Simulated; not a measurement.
# Structure: 2H-MoSe₂ bilayer, 3R (AB)

2H-MoSe₂ bilayer, 3R (AB); a = 3.282 Å in the plane. This is the relaxed structure, by PBE with D3(BJ) dispersion.

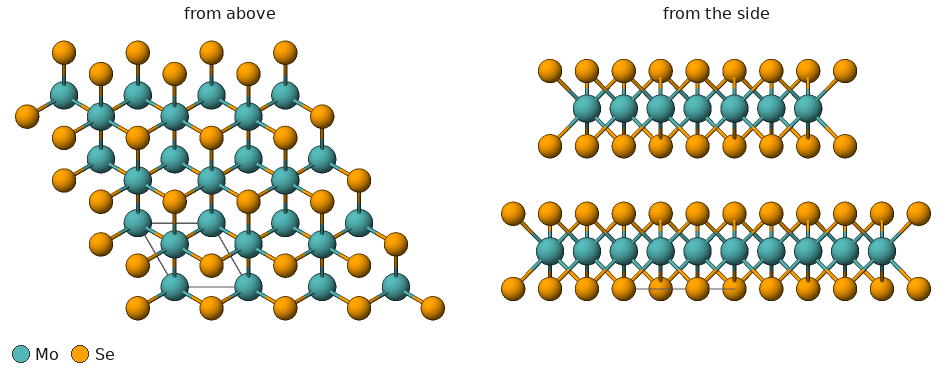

Two layers lie on one another. The gap between them, from the highest nuclei of one to the lowest of the next, measures 3.01 Å, and no bonds cross it. The closest atoms on its two sides are 3.55 Å apart. Around each Mo lie six Se, at the corners of a trigonal prism, 2.53 Å away. Seen from above, the lower neighbours of Mo hide right under the upper ones, as in any trigonal prism that stands upright.

Cost of the run (cell relaxation, PBE-D3(BJ), MoSe2, 6 atoms, k-mesh 12×12×1, cutoff 420 eV): 1.9 min of wall time on 4 threads of Intel Xeon Platinum 8259CL at 2.50GHz (Skylake/Cascade Lake), shared host.
